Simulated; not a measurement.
# HgH₂ seen along its three axes

HgH₂, tetragonal, space group P4₂/mnm (No. 136); a = 5.125 Å and c = 3.347 Å. This is the relaxed structure, by PBEsol.

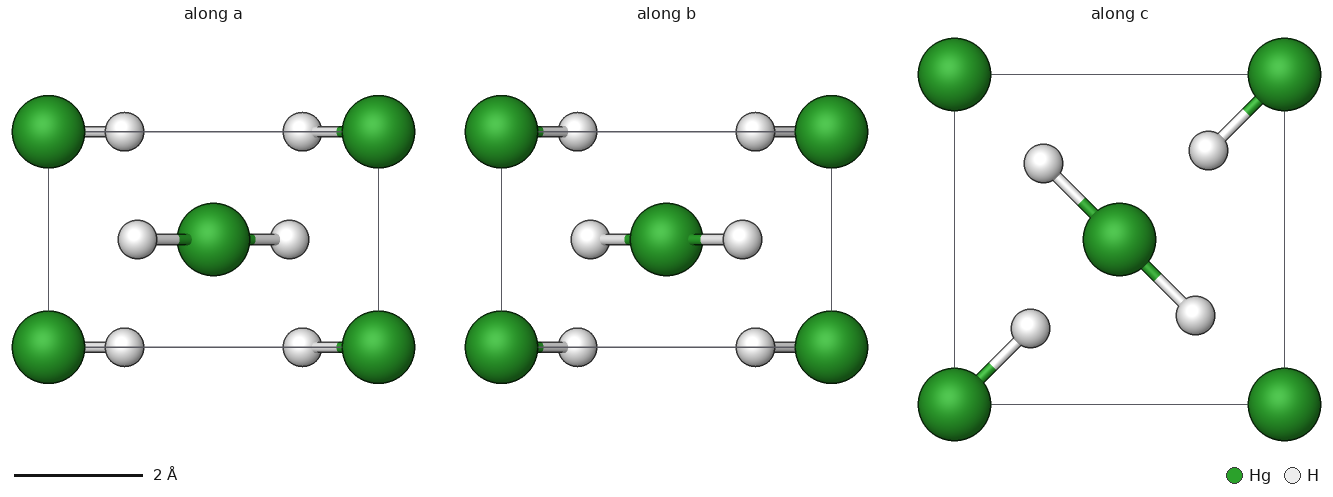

Down c the outline of the cell is a square, 5.13 Å on a side. The other two views show the cell's height c = 3.35 Å.

Atoms that lie behind one another merge in such a view: the 15 balls drawn show at 11 places down a, 11 places down b and 9 places down c.

The structure was constructed for the calculation and doesn't come from an experiment.

Run time: 8.5 s on 4 threads of Arm Neoverse V2, shared host (cell relaxation, PBEsol, HgH2, 6 atoms, k-mesh 6×6×8, cutoff 420 eV).
